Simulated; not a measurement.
# CH4O2SSi (SMILES O=C[SiH](O)S): what the fields show

The calculation's input:

```
crystal:
  periodic: [false, false, false]
  atoms:
    - { symbol: O, position_ang: [-2.0254, 0.4133, -0.2215] }
    - { symbol: C, position_ang: [-0.9894, 0.9185, -0.5511] }
    - { symbol: Si, position_ang: [0.4987, -0.1683, -0.3833] }
    - { symbol: O, position_ang: [0.2335, -1.755, -0.0773] }
    - { symbol: S, position_ang: [1.6898, 0.4876, 1.2939] }
    - { symbol: H, position_ang: [-0.8347, 1.9562, -0.9382] }
    - { symbol: H, position_ang: [1.4233, -0.0937, -1.568] }
    - { symbol: H, position_ang: [-0.738, -1.9, 0.1369] }
    - { symbol: H, position_ang: [0.8308, 0.095, 2.2916] }
basis:
  gaussian: { orbitals: "6-31G" }
hamiltonian:
  xc: cam_b3lyp
  dispersion: d4
relax:
  f_tol: 0.015
  max_steps: 40
output:
  orbitals: {}
```

Run with:

```sh
dft run input.yaml --threads 1 --pin off --max-ram 2048MiB --backend cpu --events-out ev --progress --plain --runs-dir out
```

The fields are those of the relaxed geometry.

All numbers below come from an electronic-structure code, RKS CAM-B3LYP-D4/6-31G.

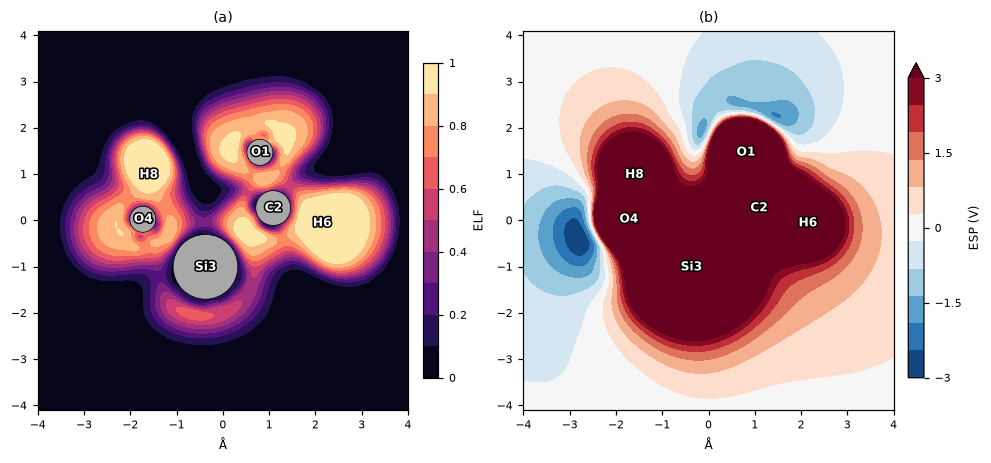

Figure 1. (a) electron localisation function; (b) electrostatic potential on the plane of atoms O1, C2 and Si3. Grey discs cover the atomic cores in the ELF map.

> What do the fields say about this system?

Atoms in the plane: O, C, Si and H.
C–O (1.24 Å): the ELF peaks at about 0.90 between the atoms: a shared but strongly polarised pair.
Si–O (1.70 Å): the ELF peaks at about 0.85 between the atoms; a shared but strongly polarised pair.
C–Si (1.94 Å): the ELF peaks at about 0.95 between the atoms, as expected for a covalent bond.
O–H (0.97 Å): the ELF climbs to about 1 towards the hydrogen, as it does in any bond to H: an ordinary covalent bond to hydrogen.
C–H (1.10 Å): the ELF climbs to about 1 towards the hydrogen (a covalent bond by its length).
The ELF also peaks beside O4 and O1, away from the bonds: lone-pair regions.
In this plane, outside the dense part of the molecule, the potential is most negative (−2.9 V) near O4.

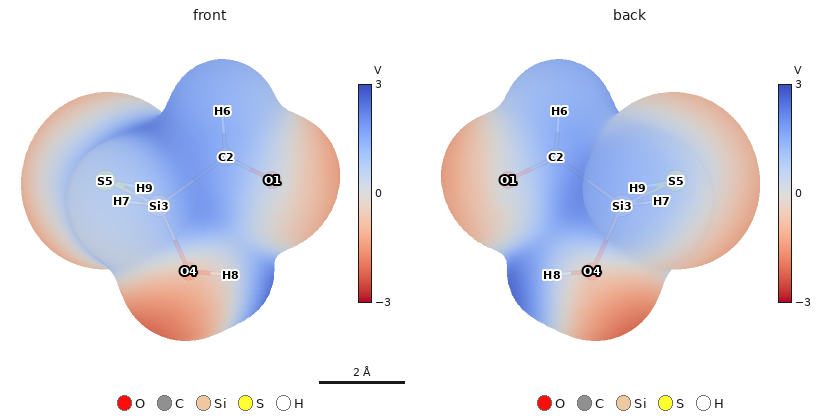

Figure 2. The electrostatic potential painted on the density surface at 0.002 e/bohr³, seen from the front and from behind; the colour scale runs from red (negative) to blue (positive).

> Describe the electrostatic potential map.

The most negative region (about −2.0 V, or −46 kcal/mol for a unit charge) lies over O4, the most positive (about +2.4 V, or +55 kcal/mol for a unit charge) over H8. O4 is a likely acceptor of a hydrogen bond.

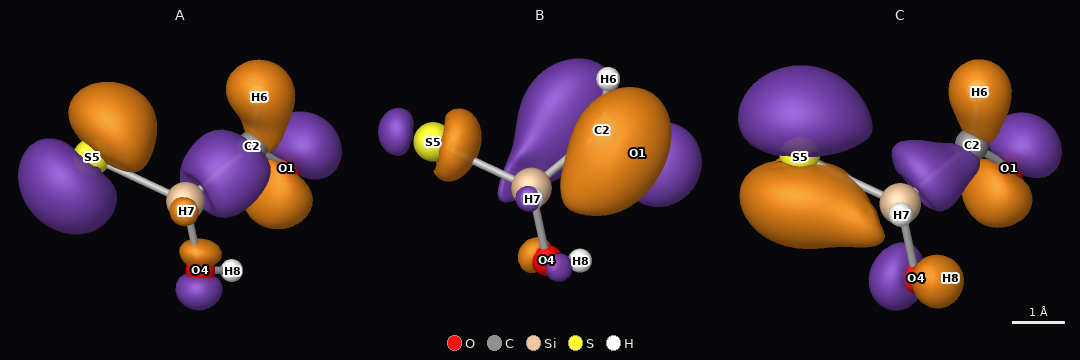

Figure 3. Three frontier orbitals at ±0.1 Å⁻³ᐟ² (orange and purple are the two phases), in no order.

> Which picture is the HOMO−1, the HOMO and the LUMO?

C is the HOMO−1 (−9.48 eV). By Hirshfeld shares it lies mainly on S5 (about 55 %), O1 (about 15 %), Si3 (about 10 %) and O4 (about 5 %); largely a combination of lone pairs on S5, O1 and O4. A is the HOMO (−8.79 eV). By Hirshfeld shares it lies mainly on S5 (about 40 %), O1 (about 30 %), C2 (about 10 %) and Si3 (about 10 %). B is the LUMO (−1.02 eV). It lies mainly on C2 (about 40 %), O1 (about 35 %), Si3 (about 10 %) and S5 (about 5 %); π-antibonding (π*) across C2–O1.

> What is the HOMO–LUMO gap?

7.77 eV between the orbital energies.

Run time: the CAM-B3LYP-D4/6-31G relaxation behind this (9 atoms in its input) needed 48 s (wall time) on one thread (processor not recorded). The program was a development build.
